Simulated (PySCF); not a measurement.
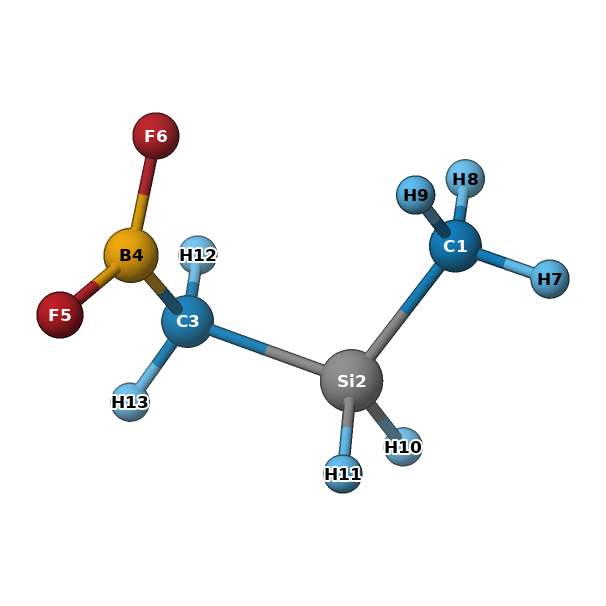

The geometry was computed by an optimisation with PBE0-D3(BJ)/def2-SVP. No frequency run is at hand to confirm it as a minimum. Electric field gradients from the ground-state density, PBE0/pcSseg-2 (PySCF 2.14.0), non-relativistic apart from any core potentials.

Give the largest field-gradient component, the quadrupole coupling constant and the asymmetry for 11B at B4 (Q = 40.59 mb), 2H at H7 (Q = 2.86 mb), 2H at H8 (Q = 2.86 mb), 2H at H9 (Q = 2.86 mb), 2H at H10 (Q = 2.86 mb).

```json
{"atom": "B4", "V_zz (a.u.)": "0.363", "e²qQ/h (MHz)": "3.47", "η": "0.64"}
{"atom": "H7", "V_zz (a.u.)": "0.277", "e²qQ/h (MHz)": "0.186", "η": "0.02"}
{"atom": "H8", "V_zz (a.u.)": "0.276", "e²qQ/h (MHz)": "0.186", "η": "0.02"}
{"atom": "H9", "V_zz (a.u.)": "0.275", "e²qQ/h (MHz)": "0.185", "η": "0.01"}
{"atom": "H10", "V_zz (a.u.)": "0.132", "e²qQ/h (MHz)": "0.089", "η": "0.01"}
```

Time and hardware: the PBE0/pcSseg-2 NMR shielding run behind this (13 atoms in its input) needed 54 s of wall time on one thread of Arm Neoverse V1, with a peak memory of 1.3 GiB. The host was shared with other jobs, which can slow a run.
